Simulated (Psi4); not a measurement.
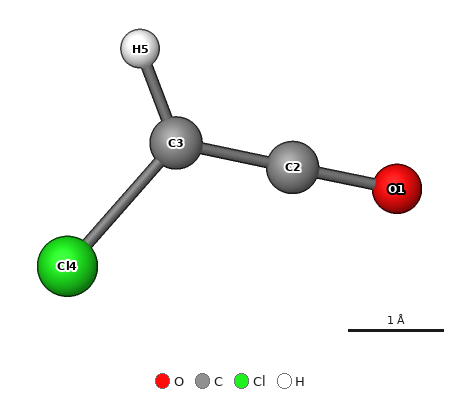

Fig. 1: The structure as given in the input (ball-and-stick view, seen at a tilt; atoms are numbered from 1 in the order of the input).

# Excited-state calculation of C$_{2}$HClO

The run: excited-state calculation of C$_{2}$HClO (chloroketene). Method and program: TDDFT (CAM-B3LYP)/aug-cc-pVDZ, RKS (Psi4 1.11).

The geometry comes from this level: GFN2-xTB.

### Log
```
Psi4 1.11 release

   => Loading Basis Set <=

    Name: AUG-CC-PVDZ
    Role: ORBITAL
    Keyword: BASIS

         ---------------------------------------------------------
                                   SCF
                              RKS Reference
                        1 Threads,   1525 MiB Core
         ---------------------------------------------------------

  ==> Geometry <==

    Molecular point group: c1
    Full point group: C1

    Geometry (in Angstrom), charge = 0, multiplicity = 1:

       Center              X                  Y                   Z               Mass
    ------------   -----------------  -----------------  -----------------  -----------------
         O            0.758175504357    -1.425325305031     1.575226148642    15.994914619570
         C            0.700185504357    -0.579095305031     0.783916148642    12.000000000000
         C            0.642115504357     0.367194694969    -0.099983851358    12.000000000000
         CL          -0.850004495643     0.696164694969    -0.944843851358    34.968852682000
         H            1.477555504357     0.988944694969    -0.359873851358     1.007825032230

  Running in c1 symmetry.

  Rotational constants: A =      1.22787  B =      0.10013  C =      0.09258 [cm^-1]
  Rotational constants: A =  36810.57538  B =   3001.72752  C =   2775.40639 [MHz]
  Nuclear repulsion =  127.387468264722742

  Charge       = 0
  Multiplicity = 1
  Electrons    = 38
  Nalpha       = 19
  Nbeta        = 19

  ==> Algorithm <==

  SCF Algorithm Type is PK.
  DIIS enabled.
  MOM disabled.
  Fractional occupation disabled.
  Guess Type is SAD.
  Energy threshold   = 1.00e-06
  Density threshold  = 1.00e-06
  Integral threshold = 1.00e-12

  ==> Primary Basis <==

  Basis Set: AUG-CC-PVDZ
    Blend: AUG-CC-PVDZ
    Number of shells: 43
    Number of basis functions: 105
    Number of Cartesian functions: 113
    Spherical Harmonics?: true
    Max angular momentum: 2

  ==> DFT Potential <==

   => LibXC <=

    Version 7.1.2

   => Composite Functional: CAM-B3LYP <=

    CAM-B3LYP Hyb-GGA Exchange-Correlation Functional

    Deriv               =              1
    GGA                 =           TRUE
    Meta                =          FALSE

    Exchange Hybrid     =           TRUE
    MP2 Hybrid          =          FALSE

   => Exchange Functionals <=

    0.3500         Becke 88 [omega = 0.3300]
    0.4600   Short-range recipe for B88 functional - erf [omega = 0.3300]

   => Exact (HF) Exchange <=

    0.4600            HF,LR [omega = 0.3300]
    0.1900               HF

   => Correlation Functionals <=

    0.1900   Vosko, Wilk & Nusair (VWN5)
    0.8100   Lee, Yang & Parr

   => LibXC Density Thresholds  <==

    XC_HYB_GGA_XC_CAM_B3LYP:  1.00E-14

   => Molecular Quadrature <=

    Radial Scheme          =       TREUTLER
    Pruning Scheme         =           NONE
    Nuclear Scheme         =       TREUTLER

    Blocking Scheme        =         OCTREE
    BS radius alpha        =              1
    Pruning alpha          =              1
    Radial Points          =             99
    Spherical Points       =            590
    Total Points           =         283179
    Total Blocks           =           2125
    Max Points             =            256
    Max Functions          =            105
    Weights Tolerance      =       1.00E-15

  ==> Integral Setup <==

  Using in-core PK algorithm.
   Calculation information:
      Number of atoms:                   5
      Number of AO shells:              43
      Number of primitives:            135
      Number of atomic orbitals:       113
      Number of basis functions:       105

      Integral cutoff                 1.00e-12
      Number of threads:                 1

  Performing in-core PK
  Using 46462185 doubles for integral storage.
  We computed 443571 shell quartets total.
  Whereas there are 447931 unique shell quartets.

  Computing range-separated integrals for PK
  We computed 443571 wK shell quartets total.
  Whereas there are 447931 wK unique shell quartets.

  ==> DiskJK: Disk-Based J/K Matrices <==

    J tasked:                  Yes
    K tasked:                  Yes
    wK tasked:                 Yes
    Omega:               3.300E-01
    Memory [MiB]:              927
    Schwarz Cutoff:          1E-12

  Cached 25.0% of DFT collocation blocks in 0.200 [GiB].

  Minimum eigenvalue in the overlap matrix is 7.2265006901E-05.
  Reciprocal condition number of the overlap matrix is 9.4171472227E-06.
    Using symmetric orthogonalization.

  ==> Pre-Iterations <==

  SCF Guess: Superposition of Atomic Densities via on-the-fly atomic UHF (no occupation information).

   -------------------------
    Irrep   Nso     Nmo
   -------------------------
     A        105     105
   -------------------------
    Total     105     105
   -------------------------

  ==> Iterations <==

                        Total Energy        Delta E     RMS |[F,P]|

   @RKS iter SAD:  -611.68193114487451   -6.11682e+02   0.00000e+00
   @RKS iter   1:  -612.03511339115948   -3.53182e-01   4.85013e-03 DIIS/ADIIS
   @RKS iter   2:  -612.04918605312264   -1.40727e-02   4.85028e-03 DIIS/ADIIS
   @RKS iter   3:  -612.15053320766401   -1.01347e-01   1.07972e-03 DIIS/ADIIS
   @RKS iter   4:  -612.15503516811611   -4.50196e-03   3.58838e-04 DIIS/ADIIS
   @RKS iter   5:  -612.15565156804996   -6.16400e-04   7.62450e-05 DIIS
   @RKS iter   6:  -612.15568813587390   -3.65678e-05   2.20284e-05 DIIS
   @RKS iter   7:  -612.15569153155013   -3.39568e-06   5.81988e-06 DIIS
   @RKS iter   8:  -612.15569185062941   -3.19079e-07   1.49069e-06 DIIS
   @RKS iter   9:  -612.15569187589392   -2.52645e-08   5.05913e-07 DIIS
  Energy and wave function converged.

  ==> Post-Iterations <==

   Electrons on quadrature grid:
      Ntotal   =   38.0000002497 ; deviation = 2.497e-07

    Orbital Energies [Eh]
    ---------------------

    Doubly Occupied:

       1A   -101.645447     2A    -19.314035     3A    -10.413663
       4A    -10.332229     5A     -9.562050     6A     -7.326648
       7A     -7.315528     8A     -7.315153     9A     -1.230564
      10A     -0.980210    11A     -0.850507    12A     -0.639646
      13A     -0.601167    14A     -0.566138    15A     -0.554493
      16A     -0.497033    17A     -0.437741    18A     -0.399818
      19A     -0.309452

    Virtual:

      20A     -0.038580    21A      0.008475    22A      0.045131
      23A      0.051600    24A      0.072693    25A      0.074070
      26A      0.076014    27A      0.103362    28A      0.109309
      29A      0.113093    30A      0.120463    31A      0.134154
      32A      0.141934    33A      0.159935    34A      0.167331
      35A      0.230174    36A      0.233512    37A      0.237583
      38A      0.260558    39A      0.277470    40A      0.291449
      41A      0.293119    42A      0.325793    43A      0.359806
      44A      0.374973    45A      0.401481    46A      0.406776
      47A      0.416352    48A      0.457335    49A      0.472231
      50A      0.479794    51A      0.532413    52A      0.553804
      53A      0.560091    54A      0.589982    55A      0.618372
      56A      0.639071    57A      0.661380    58A      0.664051
      59A      0.677578    60A      0.690663    61A      0.777386
      62A      0.803074    63A      0.837123    64A      0.867050
      65A      0.927656    66A      0.938274    67A      0.968462
      68A      1.009657    69A      1.023543    70A      1.034022
      71A      1.070469    72A      1.124157    73A      1.149229
      74A      1.224465    75A      1.225075    76A      1.228248
      77A      1.230966    78A      1.250023    79A      1.335325
      80A      1.370727    81A      1.409689    82A      1.432492
      83A      1.455515    84A      1.494429    85A      1.562556
      86A      1.602103    87A      1.667477    88A      1.734843
      89A      1.796042    90A      1.805605    91A      1.845858
      92A      1.956716    93A      2.105100    94A      2.226884
      95A      2.238683    96A      2.364199    97A      2.494321
      98A      2.612552    99A      2.798901   100A      3.217097
     101A      3.317292   102A      3.325396   103A      3.456539
     104A      3.530903   105A      3.822992

    Final Occupation by Irrep:
              A
    DOCC [    19 ]
    NA   [    19 ]
    NB   [    19 ]

  @RKS Final Energy:  -612.15569187589392

   => Energetics <=

    Nuclear Repulsion Energy =            127.3874682647227417
    One-Electron Energy =               -1093.6167354562742275
    Two-Electron Energy =                 390.1680522538333662
    DFT Exchange-Correlation Energy =     -36.0944769381758235
    Empirical Dispersion Energy =           0.0000000000000000
    VV10 Nonlocal Energy =                  0.0000000000000000
    Total Energy =                       -612.1556918758939219

Computation Completed

Properties will be evaluated at   0.000000,   0.000000,   0.000000 [a0]

Properties computed using the SCF density matrix

 Multipole Moments:

 ------------------------------------------------------------------------------------
     Multipole            Electronic (a.u.)      Nuclear  (a.u.)        Total (a.u.)
 ------------------------------------------------------------------------------------

 L = 1.  Multiply by 2.5417464519 to convert [e a0] to [Debye]
 Dipole X            :         -1.7437072            2.1669285            0.4232213
 Dipole Y            :          0.0170852            0.2829646            0.3000498
 Dipole Z            :         -0.6529069            0.5351395           -0.1177673
 Magnitude           :                                                    0.5319918

 ------------------------------------------------------------------------------------

	total time  =         17 seconds =       0.28 minutes

******************************************************************************************
**********                               WARNING                                **********
**********       The names of excited state variables changed between 1.5       **********
**********     and 1.6. For a quick solution, remove the symmetry specifier     **********
**********   from the variable name. For full details, see 'Notes on Psivars'   **********
**********                        in the documentation.                         **********
******************************************************************************************

         ---------------------------------------------------------
                         TDSCF excitation energies
         ---------------------------------------------------------

  ==> Options <==

     Residual threshold  : 1.0000e-04
     Initial guess       : denominators
     Reference           : RHF
     Solver type         : RPA (Hamiltonian)

  ==> Requested Excitations <==

      1 singlet states with A symmetry

  ==> Seeking the lowest 1 singlet states with A symmetry

                        Generalized Hamiltonian Solver

  ==> Options <==

    Max number of iterations        = 60
    Eigenvector tolerance           = 1.0000e-04
    Max number of expansion vectors = 200

  => Iterations <=
                              Max[D[value]]     Max[|R|]   # vectors
  HamiltonianSolver iter   1:   1.12010e-01  1.18947e-01      4
  HamiltonianSolver iter   2:   5.59802e-03  3.29318e-02      6
  HamiltonianSolver iter   3:   4.30504e-04  6.91793e-03      8
  HamiltonianSolver iter   4:   1.27013e-05  1.42588e-03     10
  HamiltonianSolver iter   5:   4.26395e-07  2.43097e-04     12
  HamiltonianSolver iter   6:   9.32763e-09  7.37973e-05     14      Converged

******************************************************************************************
**********                               WARNING                                **********
**********  Length-gauge rotatory strengths are **NOT** gauge-origin invariant  **********
******************************************************************************************

                                    Excitation Energy         Total Energy        Oscillator Strength             Rotatory Strength
     #   Sym: GS->ES (Trans)        au              eV              au          au (length)    au (velocity)    au (length)    au (velocity)
    ---- -------------------- --------------- --------------- --------------- --------------- --------------- --------------- ---------------
     1        A->A (1 A)       0.10597         2.88354        -612.04972       0.0000          0.0000          0.0000          0.0000

Contributing excitations and de-excitations
Only contributions with abs(coeff) > 1.00e-01 will be printed:

Excited State    1 (1 A):   0.10597 au   429.97 nm f = 0.0000
  Sums of squares: Xssq =  1.002540e+00; Yssq =  2.540360e-03; Xssq - Yssq =  1.000000e+00
     17a  ->  20a     0.117909 ( 1.390%)
     19a  ->  20a     0.984337 (96.892%)
     19a  ->  23a    -0.111668 ( 1.247%)

******************************************************************************************
**********                               WARNING                                **********
**********       The names of excited state variables changed between 1.5       **********
**********     and 1.6. For a quick solution, remove the symmetry specifier     **********
**********   from the variable name. For full details, see 'Notes on Psivars'   **********
**********                        in the documentation.                         **********
******************************************************************************************

    Psi4 run time: 0:00:31.42
```

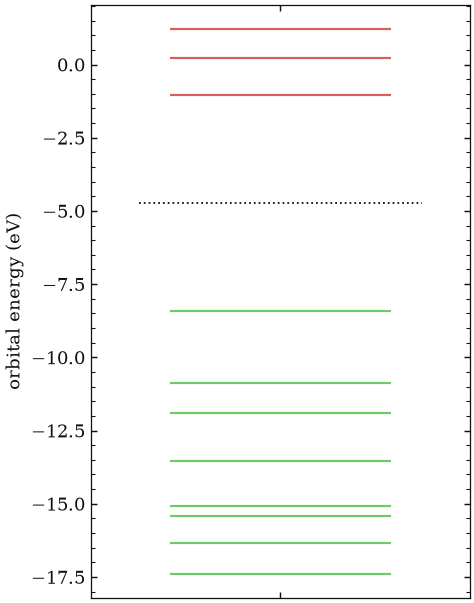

Fig. 2: Orbital energies near the frontier; the dotted line parts filled from empty levels, and levels within 0.02 eV of each other stand side by side. Highest filled −8.42 eV, lowest empty −1.05 eV, 7.37 eV apart.

This output came from the following input.

### Input file (job.dat)
```python
memory 1600 MB

molecule {
  O      0.212570    -1.434900     1.384340
  C      0.154580    -0.588670     0.593030
  C      0.096510     0.357620    -0.290870
  Cl    -1.395610     0.686590    -1.135730
  H      0.931950     0.979370    -0.550760
  symmetry c1
}

set {
  basis                aug-cc-pVDZ
  reference            rks
  puream               true
  scf_type             pk
  dft_radial_points    99
  dft_spherical_points 590
  save_jk              true
}

from psi4.driver.procrouting.response.scf_response import tdscf_excitations
E, wfn = energy("cam-b3lyp", return_wfn=True)
states = tdscf_excitations(wfn, states=1, tda=False)
```

Run as:
```bash
psi4 -n 1 job.dat job.out
```

### Key numbers

- outcome: converged
- total energy: −612.155692 hartree
- basis functions: 105
- HOMO: −8.42 eV
- LUMO: −1.05 eV
- dipole moment: 1.35 D
- lowest excitation: 2.88 eV
- hardware: 1 thread of Intel Xeon (Emerald Rapids), 16 GiB of memory available, shared host
- wall time: 33 s
- peak memory: 0.86 GiB
